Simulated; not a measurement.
# Gaps and forces of glassy 61P2O5-28SrO-11Al2O3 (mol %) (97 atoms) up the ladder of functionals, part 3 of 4

What does exact exchange change in glassy 61P2O5-28SrO-11Al2O3 (mol %) (97 atoms)?

Kohn-Sham DFT, PBE, PAW (set soft_2), plane waves.

The cell: 22 P, 5 Sr, 4 Al and 66 O. The quench rate of 500 K/ps is many orders above laboratory rates. The network of bonds at the start is that of the classical potential that made the cell. Sampling is at Γ alone, for a cell whose shortest periodic width is 11 Å.

So far. Step 5 (Functional LDA): Forces differ from the reference by 235 meV/Å r.m.s., 14 % of their size; the pressure by -7.1 GPa and the gap by +0.0075 eV. Step 6 (Functional PBE0): Forces differ from the reference by 337 meV/Å r.m.s., 21 % of their size; the pressure by -5.6 GPa and the gap by +2.5 eV. It took 5.8 min and 20 cycles; the reference's time can't be set against it, since the two runs asked for unlike analyses.

### Step 7. Functional PBEsol

PBEsol restores the gradient expansion of exchange for slowly varying densities and usually gives shorter bonds in solids than PBE.

This step: Kohn-Sham DFT, PBEsol, PAW (set soft_2), plane waves.

The input, input.yaml:

```yaml
crystal:
  lattice:
    - [11.09234, 0.0, 0.0]
    - [0.0, 11.09234, 0.0]
    - [0.0, 0.0, 11.09234]
  atoms:
    [... the 97 atom lines of step 2 ...]
kpoints:
  mp_grid: { grid: [1, 1, 1] }
hamiltonian:
  xc: pbesol
scf:
  occupations: { method: fixed }
output:
  forces: true
  stress: true
  populations: true
  dos:
    method: { smearing: { sigma: 0.08 } }
    de: 0.1
    projected: { site_lists: { Al: [Al], O: [O], P: [P], Sr: [Sr] } }
  eigenvalues: true
```

Run with:

```
$ dft run input.yaml --threads 4 --pin off --max-ram 8192MiB --backend cpu --events-out ev --progress --plain --runs-dir out
```

Numbers of over 12 decimals in the logs are rounded to 6 here.

Log:

```text
[...]
Crystal: 97 atoms, lattice volume = 1364.802 Å³
Basis set: ecut = 420 eV, 26745 PW (Γ), exchange–correlation on 150×150×150 points (8 copies of the dense FFT grid, shifted against one another)
Bands: 381, of which v1, the nominal top of the filled ones, is band 284 counted from 1 (283 counted from 0)
Symmetry: 1 space group operations
[...]
k-points: 1
[...]
SCF iter   1: F=—  HF=-72900.538771 eV  |F-HF|=—  |Δ(HF+E_count)|=         —  Δρ=1.17e-2  dr2=1.86e0  ethr=1.77e-3  ⟨swp⟩=8.0  Hψ=1572  notcnv=0  defer=95
[...]
SCF iter  11: F=—  HF=-72899.934203 eV  |F-HF|=—  |Δ(HF+E_count)|=   4.60e-7  Δρ=3.13e-6  dr2=1.23e-7  ethr=1.76e-11  ⟨swp⟩=26.0  Hψ=3467  notcnv=0
SCF iter  12: F=-72899.934203 eV  HF=-72899.934203 eV  |F-HF|=1.18e-8  |Δ(HF+E_count)|=   4.14e-8  Δρ=1.09e-6  dr2=1.61e-8  ethr=1.76e-11  ⟨swp⟩=5.0  Hψ=1182  notcnv=0
SCF 1 converged in 12 iterations: F = -72899.934203 eV  dr2 = 1.61e-8
[...]
SCF converged after 12 iterations
Free energy (F): -72899.934203 eV
[...]
Internal energy: -72899.934203 eV  (E = F + TS)
E sigma→0 (E₀):  -72899.934203 eV
Fermi energy:    5.229359 eV
[...]
Σ components = -72899.934203   (vs F -72899.934203, Δ=0.00e0)
--- Forces (eV/Å), atoms counted from 1 ---
  atom   1  P     -1.01189870     0.65809585     2.26272990
  atom   2  P      0.12954285     0.17748919     2.99768493
  atom   3  P      0.00929828     3.15642939     1.83036004
  atom   4  P     -2.11373984     2.31079564    -0.56136923
[...]
atom  97  O     -0.54167051     0.14946347    -0.04866374
  max |Σ_I F_I| component: 1.31e-4 eV/Å
--- Stress (GPa, compression-positive) ---
        0.191825      -0.437426       0.284984
       -0.437425      -0.200270      -0.336150
        0.284988      -0.336151      -1.309015
  P = ⅓ Tr σ = -0.4392 GPa (-4.392 kbar)
--- Band table (eV) ---
[...]
--- Löwdin populations: 97 sites ---
  site symbol       q [e]
     0      P      2.9054
     1      P      2.7827
     2      P      2.7765
[...]
96      O      6.7825
  spilling = 0.017326 (of n_electrons = 568.000000)
```

It took 27 s on 4 threads of Arm Neoverse V1, shared host; peak memory 1.7 GiB; 1.7 min of CPU time.

Forces differ from the reference by 84 meV/Å r.m.s., 5.2 % of their size; the pressure by -2.9 GPa and the gap by -0.0082 eV.

### Step 8. Functional B3LYP

B3LYP mixes in a fifth of exact exchange at all ranges, with LYP correlation.

This step: Kohn-Sham DFT, B3LYP, PAW (set soft_2), plane waves.

Edit input.yaml of step 7 so:

```diff
@@ -10,3 +10,3 @@
 hamiltonian:
-  xc: pbesol
+  xc: b3lyp
 scf:
```

Log:

```text
[...]
Crystal: 97 atoms, lattice volume = 1364.802 Å³
Basis set: ecut = 420 eV, 26745 PW (Γ), exchange–correlation on 150×150×150 points (8 copies of the dense FFT grid, shifted against one another)
Bands: 381, of which v1, the nominal top of the filled ones, is band 284 counted from 1 (283 counted from 0)
Symmetry: 1 space group operations
[...]
k-points: 1
[...]
SCF iter   1: F=—  HF=-74259.610767 eV  |F-HF|=—  |Δ(HF+E_count)|=         —  Δρ=1.58e-2  dr2=2.78e0  ethr=1.77e-3  ⟨swp⟩=11.0  Hψ=2269  notcnv=0
[...]
SCF iter   6: F=—  HF=-74258.760254 eV  |F-HF|=—  |Δ(HF+E_count)|=   3.73e-5  Δρ=1.47e-4  dr2=1.81e-4  ethr=1.73e-7  ⟨swp⟩=4.0  Hψ=1085  notcnv=0
SCF iter   7: F=-74258.760254 eV  HF=-74258.760255 eV  |F-HF|=2.53e-7  |Δ(HF+E_count)|=   6.13e-7  Δρ=6.15e-5  dr2=2.50e-5  ethr=3.20e-8  ⟨swp⟩=4.0  Hψ=963  notcnv=0
SCF 1 stopped early in 7 iterations: F = -74258.760254 eV  dr2 = 2.50e-5
[...]
Frozen-core exchange: fock
SCF iter   1: F=—  HF=-74302.985511 eV  |F-HF|=—  |Δ(HF+E_count)|=         —  Δρ=6.33e-3  dr2=5.74e-1  ethr=4.39e-8  ⟨swp⟩=13.0  Hψ=2849  notcnv=0
[...]
SCF iter   5: F=—  HF=-74302.921899 eV  |F-HF|=—  |Δ(HF+E_count)|=   1.62e-3  Δρ=2.38e-4  dr2=5.59e-4  ethr=4.39e-8  ⟨swp⟩=6.0  Hψ=1478  notcnv=0
SCF iter   6: F=-74302.921761 eV  HF=-74302.921770 eV  |F-HF|=8.92e-6  |Δ(HF+E_count)|=   1.29e-4  Δρ=5.73e-5  dr2=4.35e-5  ethr=4.39e-8  ⟨swp⟩=4.0  Hψ=1018  notcnv=0
SCF 2 stopped early in 6 iterations: F = -74302.921761 eV  dr2 = 4.35e-5
[...]
hybrid outer 1: dexx = +1.599e-1 eV, tail = 1.78e-4 eV
Frozen-core exchange: fock
SCF iter   1: F=—  HF=-74302.920795 eV  |F-HF|=—  |Δ(HF+E_count)|=         —  Δρ=8.17e-5  dr2=7.80e-5  ethr=1.56e-7  ⟨swp⟩=8.0  Hψ=967  notcnv=0
[...]
SCF iter   5: F=—  HF=-74302.920774 eV  |F-HF|=—  |Δ(HF+E_count)|=   6.78e-8  Δρ=1.82e-6  dr2=2.78e-8  ethr=9.12e-12  ⟨swp⟩=14.0  Hψ=1379  notcnv=0
SCF iter   6: F=-74302.920774 eV  HF=-74302.920774 eV  |F-HF|=8.88e-10  |Δ(HF+E_count)|=   6.26e-9  Δρ=5.36e-7  dr2=2.37e-9  ethr=4.67e-12  ⟨swp⟩=4.0  Hψ=861  notcnv=0
SCF 3 converged in 6 iterations: F = -74302.920774 eV  dr2 = 2.37e-9
[...]
Free energy (F): -74302.920775 eV
Frozen-core exchange: fock
[...]
Internal energy: -74302.920775 eV  (E = F + TS)
E sigma→0 (E₀):  -74302.920775 eV
Fermi energy:    4.135432 eV
[...]
Σ components = -74302.920775   (vs F -74302.920775, Δ=0.00e0)
--- Forces (eV/Å), atoms counted from 1 ---
  atom   1  P     -0.81019996     0.75547709     2.38376153
  atom   2  P      0.17484750     0.36727295     3.21197975
  atom   3  P     -0.08172951     3.43064835     2.03006922
  atom   4  P     -2.27070351     2.54357418    -0.64339410
[...]
atom  97  O     -0.42473847    -0.17592499     0.02779000
  max |Σ_I F_I| component: 1.76e-4 eV/Å
--- Stress (GPa, compression-positive) ---
       -0.582443      -0.478562       0.464982
       -0.478564      -1.001570      -0.433832
        0.464971      -0.433830      -2.173465
  P = ⅓ Tr σ = -1.2525 GPa (-12.525 kbar)
--- Band table (eV) ---
[...]
--- Löwdin populations: 97 sites ---
  site symbol       q [e]
     0      P      2.7922
     1      P      2.6787
     2      P      2.6715
[...]
96      O      6.8301
  spilling = 0.016718 (of n_electrons = 568.000000)
```

It took 5.5 min on 4 threads; peak memory 4.2 GiB; 21 min of CPU time.

Forces differ from the reference by 287 meV/Å r.m.s., 18 % of their size; the pressure by -3.8 GPa and the gap by +2.1 eV. It took 5.5 min and 19 cycles; the reference's time can't be set against it, since the two runs asked for unlike analyses.

### Step 9. The ladder side by side

Differences are against the plane-wave reference (Kohn-Sham DFT, PBE, PAW (set soft_2), plane waves), whose r.m.s. force component is 1.63 eV/Å. Times are for 4 threads of Arm Neoverse V1, shared host. The reference's time includes grids, which some other runs skip.

| run | Δ force, r.m.s. (meV/Å) | share of r.m.s. force (%) | Δ pressure (GPa) | Δ gap (eV) | cycles | time | host memory (GiB) |
| --- | --- | --- | --- | --- | --- | --- | --- |
| reference | - | - | - | - | 11 | 27 s | 1.7 |
| functional HSE06 | 335 | 20.6 | -5.52 | 1.74 | 19 | 5.7 min | 4.2 |
| functional r2SCAN (500 eV) | 246 | 15.1 | -5.13 | 0.652 | 11 | 62 s | 3.5 |
| functional LDA | 235 | 14.4 | -7.13 | 0.0075 | 12 | 28 s | 1.6 |
| functional PBE0 | 337 | 20.7 | -5.61 | 2.52 | 20 | 5.8 min | 4.2 |
| functional PBEsol | 83.8 | 5.15 | -2.94 | -0.0082 | 12 | 27 s | 1.7 |
| functional B3LYP | 287 | 17.7 | -3.75 | 2.07 | 19 | 5.5 min | 4.2 |

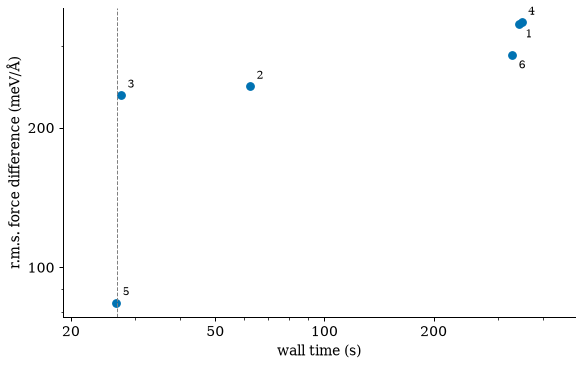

Force difference from the reference against wall time; the dashed line marks the reference's time. Points: 1 functional HSE06; 2 functional r2SCAN (500 eV); 3 functional LDA; 4 functional PBE0; 5 functional PBEsol; 6 functional B3LYP.

### Step 10. The reference in detail

The comparisons rest on this run, so its electronic structure is set out here.

Neighbours are counted within 2.08 Å (O-P), 3.23 Å (O-Sr), 2.38 Å (O-Al).

Length of the force by element and coordination:

| element | coordination | atoms | mean length of the force (eV/Å) | spread | least | most |
| --- | --- | --- | --- | --- | --- | --- |
| Al | all | 4 | 1.96 | 0.431 | 1.27 | 2.45 |
| Al | 4 | 2 | 2.30 | 0.150 | 2.15 | 2.45 |
| Al | 5 | 2 | 1.63 | 0.359 | 1.27 | 1.99 |
| O | all | 66 | 2.02 | 1.22 | 0.209 | 6.17 |
| O | 1 | 4 | 1.52 | 0.609 | 0.766 | 2.35 |
| O | 2 | 52 | 2.06 | 1.32 | 0.209 | 6.17 |
| O | 3 | 10 | 2.00 | 0.692 | 0.725 | 3.08 |
| P | all | 22 | 3.95 | 1.11 | 2.34 | 6.63 |
| P | 4 | 21 | 4.02 | 1.10 | 2.34 | 6.63 |
| P | 5 | 1 | 2.58 | 0 | 2.58 | 2.58 |
| Sr | all | 5 | 1.69 | 0.707 | 0.901 | 2.56 |
| Sr | 5 | 1 | 2.47 | 0 | 2.47 | 2.47 |
| Sr | 6 | 2 | 1.73 | 0.831 | 0.901 | 2.56 |
| Sr | 7 | 2 | 1.27 | 0.261 | 1.00 | 1.53 |

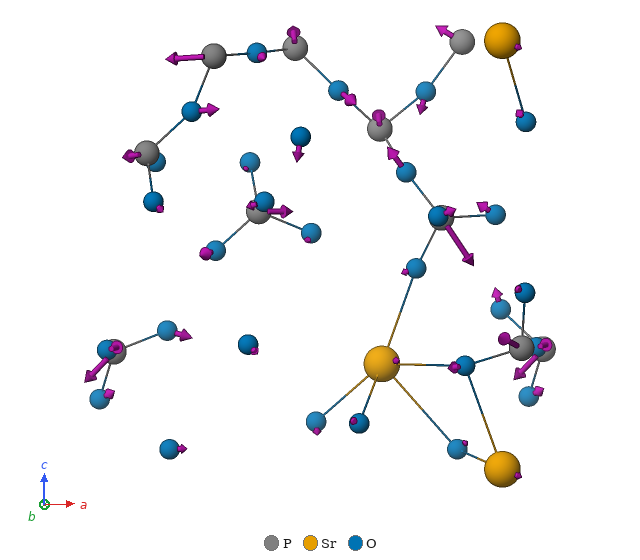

Forces as arrows; the longest in the cell is 6.63 eV/Å. Drawn is a slice 4 Å thick, seen along the normal of the ac plane. Bonds to atoms that aren't drawn are left out.

Löwdin charges by element and coordination (they lack the spilled electrons, 0.100 e an atom on average):

| element | coordination | atoms | mean charge (e) | spread | least | most |
| --- | --- | --- | --- | --- | --- | --- |
| Al | all | 4 | 1.34 | 0.0173 | 1.33 | 1.37 |
| Al | 4 | 2 | 1.35 | 0.021 | 1.33 | 1.37 |
| Al | 5 | 2 | 1.34 | 0.0104 | 1.33 | 1.35 |
| O | all | 66 | -0.815 | 0.093 | -0.990 | -0.670 |
| O | 1 | 4 | -0.885 | 0.0564 | -0.936 | -0.793 |
| O | 2 | 52 | -0.793 | 0.0883 | -0.990 | -0.670 |
| O | 3 | 10 | -0.900 | 0.0587 | -0.984 | -0.776 |
| P | all | 22 | 2.23 | 0.0491 | 2.12 | 2.33 |
| P | 4 | 21 | 2.24 | 0.0427 | 2.18 | 2.33 |
| P | 5 | 1 | 2.12 | 0 | 2.12 | 2.12 |
| Sr | all | 5 | 1.78 | 0.0214 | 1.77 | 1.82 |
| Sr | 5 | 1 | 1.77 | 0 | 1.77 | 1.77 |
| Sr | 6 | 2 | 1.77 | 0.0069 | 1.77 | 1.78 |
| Sr | 7 | 2 | 1.80 | 0.0262 | 1.77 | 1.82 |

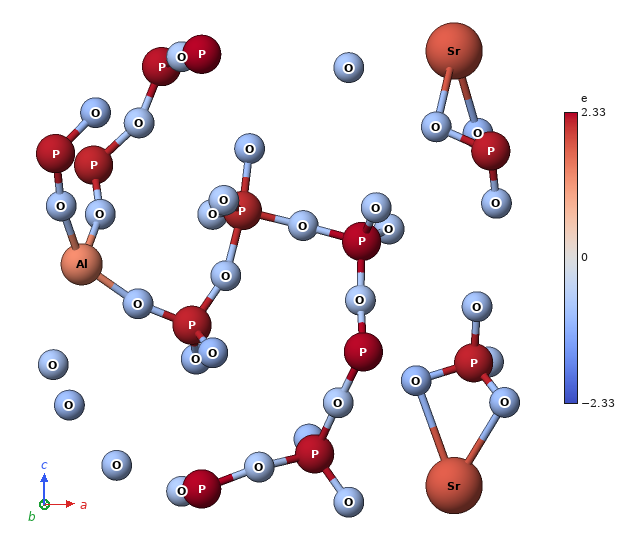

Atoms coloured by Löwdin charge. Drawn is a slice 4 Å thick, seen along the normal of the ac plane. Bonds to atoms that aren't drawn are left out.

States in the cell by windows of 1 eV, zero at the Fermi level; the larger projections on atomic orbitals stand beside the total:

| from (eV) | to (eV) | total | O p | P p | O s | Sr p |
| --- | --- | --- | --- | --- | --- | --- |
| -18 | -17 | 20.2 | 0.6 | 1.4 | 6.1 | 11.7 |
| -17 | -16 | 17.9 | 2.5 | 0.9 | 2.4 | 11.3 |
| -16 | -15 | 4.0 | 2.3 | 0.6 | 0.5 | 0.0 |
| -15 | -14 | 8.0 | 4.9 | 1.3 | 0.8 | 0.0 |
| -14 | -13 | 10.7 | 6.9 | 2.0 | 0.8 | 0.0 |
| -13 | -12 | 8.9 | 6.1 | 2.0 | 0.3 | 0.0 |
| -12 | -11 | 8.4 | 5.6 | 1.9 | 0.4 | 0.0 |
| -11 | -10 | 8.1 | 5.6 | 1.1 | 0.4 | 0.0 |
| -10 | -9 | 12.5 | 8.7 | 1.3 | 1.2 | 0.0 |
| -9 | -8 | 30.8 | 23.5 | 3.0 | 2.6 | 0.1 |
| -8 | -7 | 38.4 | 31.2 | 2.8 | 2.5 | 0.0 |
| -7 | -6 | 45.3 | 38.2 | 2.5 | 2.5 | 0.1 |
| -6 | -5 | 46.1 | 40.3 | 2.1 | 1.8 | 0.1 |
| -5 | -4 | 48.7 | 43.9 | 1.9 | 1.3 | 0.1 |
| -4 | -3 | 55.0 | 51.1 | 1.4 | 0.7 | 0.1 |
| -3 | -2 | 35.0 | 32.9 | 0.8 | 0.3 | 0.0 |
| -2 | -1 | 22.2 | 21.0 | 0.4 | 0.2 | 0.0 |
| -1 | 0 | 8.7 | 8.3 | 0.1 | 0.0 | 0.0 |
| 0 | 1 | 2.1 | 1.3 | 0.1 | 0.2 | 0.0 |
| 1 | 2 | 3.1 | 0.4 | 0.6 | 0.6 | 0.0 |
| 2 | 3 | 11.1 | 1.3 | 1.9 | 1.4 | 0.0 |
| 3 | 4 | 16.3 | 1.8 | 3.5 | 1.7 | 0.0 |
| 4 | 5 | 31.0 | 3.0 | 7.2 | 2.6 | 0.0 |

The curve was stored every 0.100 eV, coarse against its broadening of 0.08 eV, so these counts are rough.

With fixed occupations the program's Fermi level is the highest filled level.

Between -26 and -18 eV lie 126 more states.

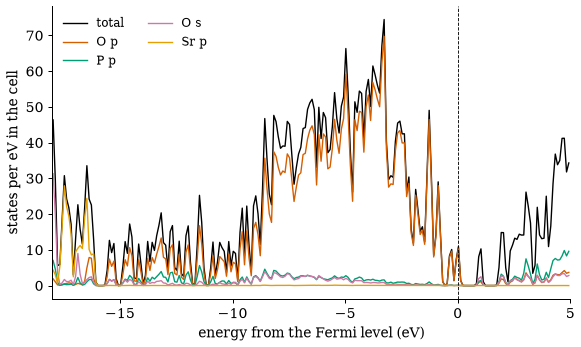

Total and projected density of states, with the broadening of the input.

The levels nearest the highest filled one (over half full), pooled over k-points and spins:

| level less the highest filled one (eV) | occupation |
| --- | --- |
| -1.15 | 2 |
| -0.925 | 2 |
| -0.865 | 2 |
| -0.808 | 2 |
| -0.309 | 2 |
| 0 | 2 |
| 0.993 | 0 |
| 1.92 | 0 |
| 2.05 | 0 |
| 2.38 | 0 |
| 2.55 | 0 |
| 2.70 | 0 |

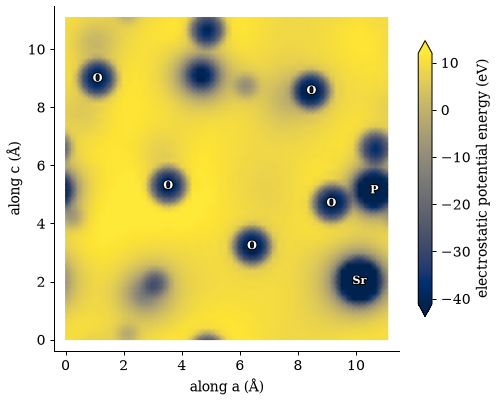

Electrostatic potential energy in the ac plane at fractional y = 0.544, with atoms of P and Sr and O within 0.2 Å of it. With pseudopotentials it is smooth inside the atoms' cores, unlike the true potential. The map starts off the cell's origin, so that atoms lie inside it.

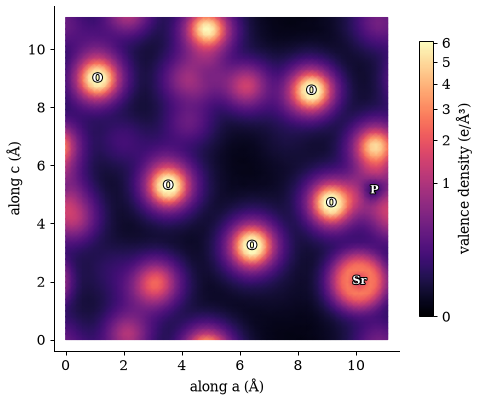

Valence density in the ac plane at fractional y = 0.544, with atoms of P and Sr and O within 0.2 Å of it. It is the smooth field of the valence electrons, not physical close to the nuclei. The map starts off the cell's origin, so that atoms lie inside it. The colour scale is stretched toward low values.

Mean Löwdin charges: Al +1.34, O -0.81, P +2.23, Sr +1.78 e (they miss 1.7 % of the electrons, so they add up to more than the cell's charge).

[end of part 3 of 4]

[Logs are printed without paths, hosts, clocks, repeated set-up lines and the standing remarks that a program may print on its own settings, such as how far it seeks lower states.]

[Hosts, paths, dates, database ids (printed as entryN), source tags and the programs' standing remarks are cut or masked in the printed files.]
